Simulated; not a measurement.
# Band gap in an electric field: 1T-PbBrI bilayer, like faces together

Runs of 1T-PbBrI bilayer, like faces together, by PBE; each point is a run of its own. Spin–orbit coupling is left out, which changes the bands of Pb strongly.

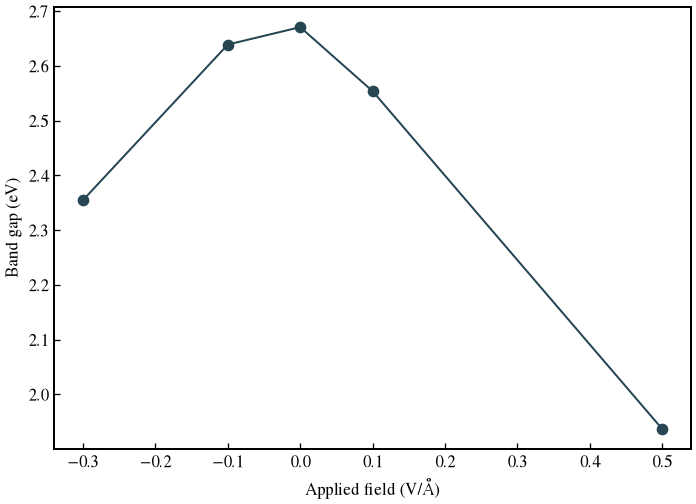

Without a field the gap is 2.67 eV; at 0.5 V/Å it is 1.94 eV.

| Applied field (V/Å) | Band gap (eV) |
| --- | --- |
| −0.3 | 2.36 |
| −0.1 | 2.64 |
| 0 | 2.67 |
| 0.1 | 2.55 |
| 0.5 | 1.94 |

Values given without a source come from calculations.

Measured cost of this study's runs, whether or not they are used above (PBE-D4, PbIBr, 6 atoms, k-mesh 12×12×1, cutoff 420 eV), all on 4 threads of Intel Xeon Platinum 8559C (Emerald Rapids), shared host:

| run | runs | wall time |
| --- | --- | --- |
| SCF, bands and DOS | 2 | 28 to 30 s each |
| SCF and bands | 3 | 21 to 22 s each |
